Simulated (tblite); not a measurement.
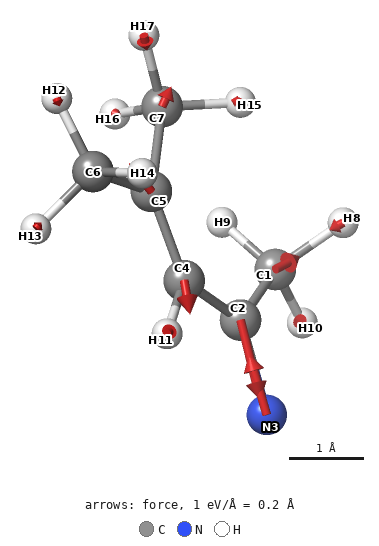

Starting geometry of C6H10N (multiplicity 2) with the computed forces as red arrows. Style: ball-and-stick. Shown from a free direction.

All numbers below come from GFN2-xTB geometry optimisation, gas phase (tblite). 

What follows when this structure is relaxed?

Answer. It isn't relaxed: the largest force vector, on C2, is 5.65 eV/Å. The final displacements have little in common with the starting forces (cosine between the two patterns 0.21). After 272 geometry steps the energy has fallen by 89.3 kJ/mol. N3 moves most after the best rigid fit: 3.50 Å. By element the largest moves are N 3.50 Å, H 3.05 Å, C 1.14 Å. Near-neighbour distances that change, for instance: C2–N3 1.334 → 1.237 Å, C1–C2 1.463 → 1.520 Å, C1–H8 1.133 → 1.088 Å, C2–C4 1.434 → 1.474 Å. Bond angles that change, for instance: C1–C2–C4 128.5° → 113.0°, N3–C2–C4 116.6° → 125.6°, C2–C1–H9 116.5° → 109.2°. Among other motions, groups turn about C5–C6 by about 50°, C5–C7 by about 45°.

Run time: the GFN2-xTB geometry optimisation behind this (17 atoms in its input) took 1.6 s (wall time) on one thread of Arm Neoverse V1, with a peak memory of 0.17 GiB. The host was shared, so the time is rough.
